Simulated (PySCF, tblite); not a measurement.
# C₆H₇GeNO: geometry, infrared bands and NMR shifts

Wanted: the infrared bands and NMR shifts of C₆H₇GeNO (`C#CC#[C][GeH2][N](C)C=O`), by calculation.

Programs: tblite 0.8.0 and PySCF 2.14.0, with density-fitted response routines of our own. Each step states its level of theory. These are calculated values for one molecule in the gas phase, unless marked as measured. Atoms are numbered from 0 throughout.

## Step 1: The molecule as given

16 atoms, charge 0, multiplicity 1; geometry from: force field or distance geometry start.

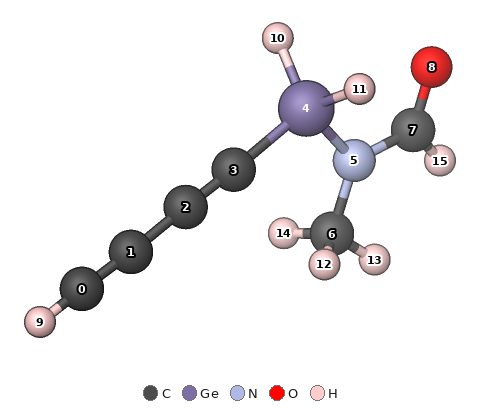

The starting geometry (carbon dark grey, germanium purple, nitrogen light blue, oxygen red, hydrogen pink), atoms numbered.

## Step 2: Optimising the geometry with GFN2-xTB

What the job is given:

```
{"job": {"kind": "relax", "xc": "GFN2-xTB", "basis": "xTB"}, "charge": 0, "multiplicity": 1}
C      4.865300    -0.374400     0.201900
C      3.688100    -0.120000     0.413300
C      2.335500     0.149600     0.706600
C      1.157300     0.378500     0.924500
Ge    -0.678200     0.700400     1.326600
N     -1.633300     0.324100    -0.247400
C     -0.925400    -0.128900    -1.456700
C     -3.056200     0.477200    -0.295600
O     -3.651800     0.863700     0.749100
H      5.880900    -0.595000    -0.006300
H     -1.199600    -0.130100     2.499800
H     -0.878000     2.204500     1.714200
H     -0.040900     0.517300    -1.632700
H     -1.615900    -0.044900    -2.328700
H     -0.659600    -1.193700    -1.371600
H     -3.595900     0.248100    -1.208300
```

Run with:

```bash
$ OMP_NUM_THREADS=1 python probes_run.py task.json out
```

One launch serves the whole session: the jobs run in the order shown.

Standard output:

```text
step      E/eV     max force
  0    -685.21055    4.438
  1    -685.46811    3.675
  2    -685.56991    1.938
  3    -685.60640    1.641
  4    -685.64680    0.883
  5    -685.67241    0.874
  6    -685.69750    1.180
  7    -685.72851    0.448
  8    -685.74835    0.353
  9    -685.76003    0.301
 10    -685.77744    0.320
 11    -685.79032    0.308
 12    -685.80202    0.292
 13    -685.81240    0.256
 14    -685.82189    0.198
 15    -685.82838    0.213
 16    -685.83353    0.195
 17    -685.83872    0.202
 18    -685.84376    0.174
 19    -685.84790    0.170
 20    -685.85100    0.158
 21    -685.85356    0.129
 22    -685.85568    0.114
 23    -685.85699    0.112
 24    -685.85761    0.089
 25    -685.85788    0.053
 26    -685.85804    0.030
 27    -685.85818    0.026
 28    -685.85832    0.044
 29    -685.85852    0.055
 30    -685.85877    0.049
 31    -685.85899    0.035
 32    -685.85916    0.040
 33    -685.85931    0.043
 34    -685.85947    0.039
 35    -685.85962    0.044
 36    -685.85974    0.031
 37    -685.85983    0.022
 38    -685.85988    0.016
 39    -685.85992    0.016
 40    -685.85996    0.019
 41    -685.86000    0.025
 42    -685.86004    0.023
 43    -685.86008    0.019
 44    -685.86010    0.010
 45    -685.86012    0.013
 46    -685.86013    0.015
 47    -685.86015    0.012
 48    -685.86017    0.011
 49    -685.86019    0.011
 50    -685.86021    0.013
 51    -685.86023    0.013
 52    -685.86025    0.009
```

The steps of the relaxation: (not every step is listed)

```tsv
step	energy from step 0 (eV)	largest force (eV/Å)
0	0.0000	4.4380
1	-0.2576	3.6752
2	-0.3594	1.9384
3	-0.3958	1.6413
4	-0.4362	0.8826
5	-0.4619	0.8743
6	-0.4869	1.1805
7	-0.5180	0.4478
8	-0.5378	0.3526
11	-0.5798	0.3082
14	-0.6113	0.1980
17	-0.6282	0.2025
20	-0.6404	0.1576
23	-0.6464	0.1120
26	-0.6475	0.0303
29	-0.6480	0.0551
32	-0.6486	0.0397
35	-0.6491	0.0437
38	-0.6493	0.0160
41	-0.6495	0.0250
44	-0.6495	0.0100
47	-0.6496	0.0121
48	-0.6496	0.0108
49	-0.6496	0.0112
50	-0.6497	0.0133
51	-0.6497	0.0133
52	-0.6497	0.0086
```

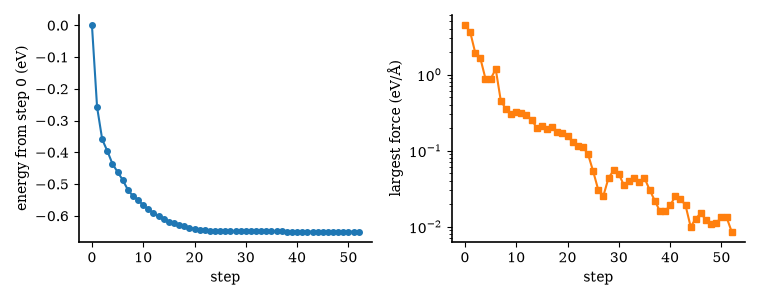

Energy and largest force along the relaxation.

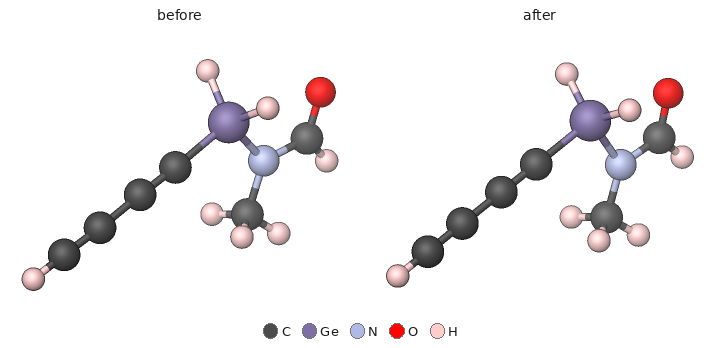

The geometry before (left) and after (right).

Distances of close pairs at the start and the end, largest changes first:

```tsv
bond	before (Å)	after (Å)	change (Å)
N5–C7	1.432	1.324	-0.108
Ge4–H11	1.566	1.493	-0.073
C1–C2	1.410	1.359	-0.051
C7–O8	1.263	1.221	-0.042
Ge4–H10	1.529	1.493	-0.037
N5–C6	1.473	1.442	-0.031
C6–H13	1.115	1.091	-0.024
C6–H12	1.109	1.090	-0.019
```

The end geometry stands in the next job.

## Step 3: Harmonic vibrations with GFN2-xTB

What the job is given:

```
{"job": {"kind": "ir", "xc": "GFN2-xTB", "basis": "xTB"}, "charge": 0, "multiplicity": 1}
C      4.710539    -0.341921     0.215614
C      3.557755    -0.098916     0.469310
C      2.253157     0.166174     0.740525
C      1.084890     0.399977     0.975164
Ge    -0.750226     0.740194     1.342198
N     -1.543388     0.307265    -0.321570
C     -0.930311    -0.161234    -1.539422
C     -2.846094     0.496164    -0.177511
O     -3.287375     0.877281     0.895177
H      5.715867    -0.550765     0.002733
H     -1.230459    -0.210793     2.387479
H     -0.951021     2.194057     1.616094
H     -0.023752     0.411661    -1.736256
H     -1.619822    -0.040043    -2.376134
H     -0.657893    -1.216204    -1.455068
H     -3.489465     0.303529    -1.049743
```

Standard output:

```text
mode    cm-1     km/mol
  1     -62.8      0.10
  2      43.1      0.42
  3      46.9      1.64
  4     122.9      3.22
  5     145.8      6.24
  6     166.5     37.56
  7     208.5      0.44
  8     236.7      0.82
  9     248.1      6.05
 10     286.8     32.16
 11     298.2     17.92
 12     368.9     45.74
 13     399.2      0.85
 14     401.4      0.43
 15     470.9     11.11
 16     479.2    141.39
 17     641.0     10.13
 18     643.6     72.46
 19     649.6      6.73
 20     651.0    113.53
 21     672.9     95.93
 22     773.1    151.07
 23     932.4      3.50
 24    1024.6     17.11
 25    1042.9    103.19
 26    1103.0      1.93
 27    1160.7     50.96
 28    1308.3      3.28
 29    1395.5     49.76
 30    1434.0     40.96
 31    1464.2      7.26
 32    1487.6     20.34
 33    1677.1    592.47
 34    2016.6    165.25
 35    2063.6    396.96
 36    2184.9     14.84
 37    2270.5     42.05
 38    2825.5    187.99
 39    2957.6     28.36
 40    2991.8     38.72
 41    2995.6     14.78
 42    3400.9     12.53
```

Which atoms move in the most intense modes:

```tsv
cm⁻¹	km/mol	atoms
479	141.4	H10 36 %, H11 36 %
651	113.5	H11 29 %, O8 16 %, C6 14 %, H9 12 %
773	151.1	H10 49 %, H11 49 %
1043	103.2	H12 23 %, H13 19 %, C7 19 %, C6 18 %
1677	592.5	C7 63 %, O8 30 %
2017	165.2	H11 53 %, H10 46 %
2064	397.0	H10 53 %, H11 45 %
2826	188.0	H15 94 %
```

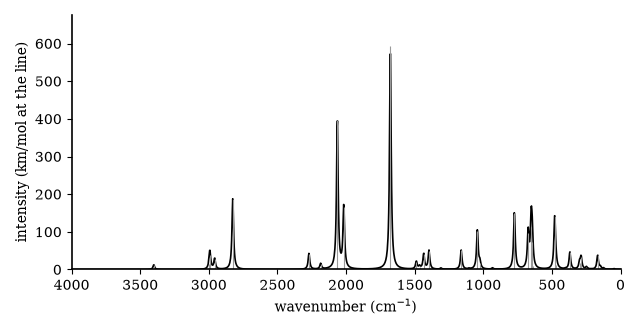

The infrared spectrum from these modes, unscaled. Lines are broadened to a width of 14 cm⁻¹ (Lorentzian).

## Step 4: NMR shieldings: PBE0/pcSseg-1

Same as in step 3 but for these lines:

```diff
@@ -1,2 +1,2 @@
-{"job": {"kind": "ir", "xc": "GFN2-xTB", "basis": "xTB"}, "charge": 0, "multiplicity": 1}
+{"job": {"kind": "nmr", "xc": "PBE0", "basis": "pcSseg-1"}, "charge": 0, "multiplicity": 1}
 C      4.710539    -0.341921     0.215614
```

Method: GIAO PBE0/pcSseg-1 NMR shielding, non-relativistic, gas phase.

Standard output:

```text
coarse grid: 66104 points
cycle   1  E = -2438.5827990250  dE =  8.353e-01  |g| = 1.204e+00  |ddm| = 4.260e+00
cycle   2  E = -2438.0670260326  dE =  5.158e-01  |g| = 1.974e+00  |ddm| = 3.095e+00
cycle   3  E = -2438.7185969874  dE = -6.516e-01  |g| = 5.237e-01  |ddm| = 2.622e+00
cycle   4  E = -2438.7672070417  dE = -4.861e-02  |g| = 1.179e-01  |ddm| = 4.462e-01
cycle   5  E = -2438.7684747569  dE = -1.268e-03  |g| = 6.917e-02  |ddm| = 1.183e-01
cycle   6  E = -2438.7694846569  dE = -1.010e-03  |g| = 2.342e-02  |ddm| = 6.543e-02
cycle   7  E = -2438.7696180250  dE = -1.334e-04  |g| = 8.267e-03  |ddm| = 2.262e-02
cycle   8  E = -2438.7696332654  dE = -1.524e-05  |g| = 1.407e-03  |ddm| = 6.755e-03
cycle   9  E = -2438.7696336692  dE = -4.038e-07  |g| = 3.708e-04  |ddm| = 1.767e-03
final grid: 140096 points
cycle  10  E = -2438.7695985739  dE =  3.914e-08  |g| = 7.089e-04  |ddm| = 1.942e-03
cycle  11  E = -2438.7695981790  dE =  3.949e-07  |g| = 1.533e-03  |ddm| = 1.778e-03
cycle  12  E = -2438.7695986850  dE = -5.060e-07  |g| = 9.042e-05  |ddm| = 1.268e-03
cycle  13  E = -2438.7695986868  dE = -1.823e-09  |g| = 2.442e-05  |ddm| = 8.867e-05
cycle  14  E = -2438.7695986869  dE = -1.401e-10  |g| = 9.424e-06  |ddm| = 2.404e-05
converged SCF energy = -2438.7695986869

GIAO shielding tensors (ppm)
atom      isotropic    diamagn.    paramagn.     s11        s22        s33       span
  0 C      113.191     263.747    -150.556     34.607     36.781    268.184    233.577
  1 C      113.023     245.769    -132.746     24.088     24.381    290.601    266.514
  2 C       85.377     247.430    -162.053     -5.313      0.107    261.338    266.651
  3 C      103.555     271.921    -168.365      5.843      8.603    296.220    290.377
  4 Ge    1496.129    2755.232   -1259.104   1403.323   1508.566   1576.498    173.174
  5 N      135.596     333.513    -197.917     23.376    144.687    238.725    215.349
  6 C      155.665     245.527     -89.862    136.117    145.076    185.803     49.685
  7 C       14.736     245.365    -230.629    -59.958     22.596     81.570    141.528
  8 O      -79.048     404.236    -483.284   -303.123   -188.444    254.422    557.546
  9 H       30.354      34.356      -4.002     24.890     24.972     41.200     16.309
 10 H       26.500      28.577      -2.076     19.315     21.945     38.241     18.926
 11 H       26.560      28.312      -1.752     19.421     21.933     38.326     18.905
 12 H       28.511      31.110      -2.599     23.486     28.236     33.811     10.325
 13 H       28.425      29.712      -1.287     24.434     26.801     34.040      9.606
 14 H       28.715      30.870      -2.154     24.434     26.246     35.466     11.032
 15 H       23.546      26.559      -3.013     20.455     23.080     27.102      6.647
```

Wall time 42 s (1 thread of Arm Neoverse V2, shared host); peak memory 0.87 GiB.

Shifts follow as δ = σ(reference) − σ, with reference shieldings (ppm) from runs at the same level and on the same kind of geometry: ¹H TMS 31.72, ¹³C TMS 186.9, ¹⁵N NH3 267.7, ¹⁷O H2O 336.1, ⁷³Ge GeMe4 1331. The references are single molecules in the gas phase, so shifts against H2O, NH3, PH3, H3PO4 or CFCl3 are not on the usual liquid scales and can be off by tens of ppm. Atoms listed in one row are averaged.

```tsv
atoms	environment	σ (ppm)	δ (ppm)
C7	amide carbonyl carbon	14.7	172.2
C2	alkyne carbon	85.4	101.5
C3	alkyne carbon	103.6	83.4
C1	alkyne carbon	113.0	73.9
C0	terminal alkyne carbon	113.2	73.7
C6	methyl carbon bonded to N	155.7	31.3
H15	hydrogen on an amide carbonyl carbon	23.55	8.17
H10, H11	hydrogen on a germanium bonded to C, N	26.53	5.19
H12, H13, H14	hydrogen on a methyl carbon bonded to N	28.55	3.17
H9	hydrogen on a terminal alkyne carbon	30.35	1.36
Ge4	germanium bonded to C, N, 2 H	1496	-165
N5	amide-type nitrogen	135.6	132.1
O8	amide-type carbonyl oxygen	-79.0	415.1
```

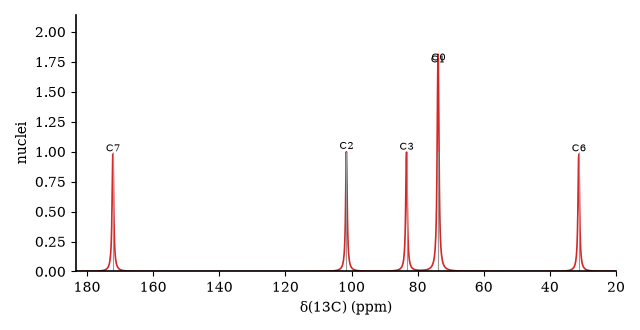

¹³C lines at the computed shifts, without couplings. Lines are broadened to a width of 0.56 ppm (Lorentzian).

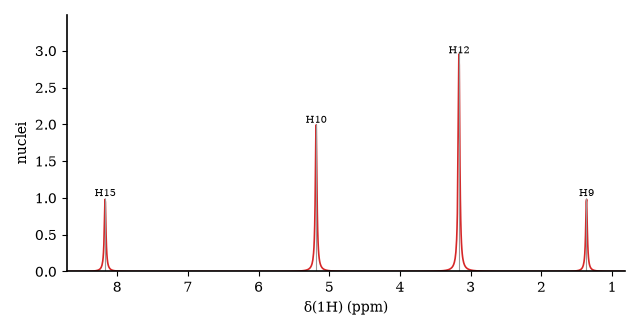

¹H lines at the computed shifts, without couplings. Lines are broadened to a width of 0.03 ppm (Lorentzian).

The run also stored atomic charges by several schemes (e):

```tsv
atoms	Mulliken	IAO	Hirshfeld	ESP fit
C0	-0.40	-0.19	-0.07	-0.36
C1	0.24	-0.03	-0.04	0.02
C2	0.15	-0.02	-0.03	0.12
C3	-0.43	-0.30	-0.14	-0.38
Ge4	0.75	0.80	0.41	0.56
N5	-0.85	-0.39	-0.13	-0.13
C6	-0.03	-0.31	-0.06	-0.45
C7	0.47	0.30	0.12	0.35
O8	-0.47	-0.50	-0.28	-0.53
```

ESP fit charges:

C0 -0.36; C1 0.02; C2 0.12; C3 -0.38; Ge4 0.56; N5 -0.13; C6 -0.45; C7 0.35; O8 -0.53; H9 0.31; H10 -0.04; H11 -0.04; H12 0.17; H13 0.15; H14 0.16; H15 0.08

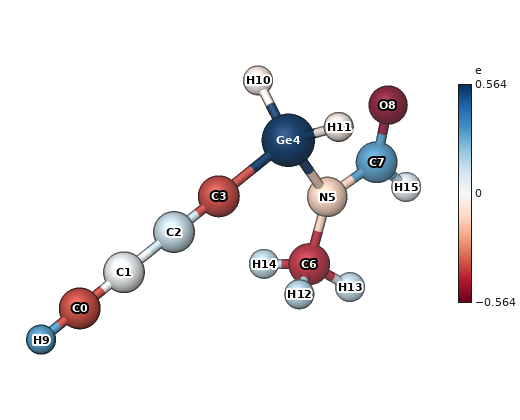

ESP fit charges, as colours on the atoms.

Mayer bond orders: C0–C1 2.22, C1–C2 0.89, C2–C3 2.35, C3–Ge4 0.82, Ge4–N5 0.65, N5–C6 0.92, N5–C7 1.22, C7–O8 1.74.

## Step 5: Summary of results

| quantity | value |
| --- | --- |
| strongest single infrared mode (GFN2-xTB) | 1677 cm⁻¹, 592 km/mol |
| zero-point energy (GFN2-xTB) | 65.3 kcal/mol |
| ¹³C shifts against TMS (PBE0/pcSseg-1) | 172.2, 101.5, 83.4, 73.9, 73.7, 31.3 ppm |
| ¹H shifts against TMS (PBE0/pcSseg-1, means over atoms taken as alike) | 8.17, 5.19, 3.17, 1.36 ppm |
| ⁷³Ge shifts against GeMe4 (PBE0/pcSseg-1) | -165 ppm |
| ¹⁵N shifts against NH3 (PBE0/pcSseg-1) | 132.1 ppm |
| ¹⁷O shifts against H2O (PBE0/pcSseg-1) | 415.1 ppm |

**Reading.** Relaxing lowered the energy by 0.650 eV in 52 steps; the close pair that moved most is N5–C7, from 1.432 to 1.324 Å. The lowest mode is imaginary (63i cm⁻¹), so the xTB geometry is not a minimum. The strongest single mode, at 1677 cm⁻¹, moves mainly C7. Unscaled tight-binding wavenumbers are off by several per cent, some by more. Its intensities can rank the bands wrongly. At PBE0/pcSseg-1: The widest tensor belongs to O8: span 558 ppm, with a paramagnetic part of -483 ppm. Spin-orbit coupling is left out, which matters for shieldings and couplings at and beside the heavy atoms.
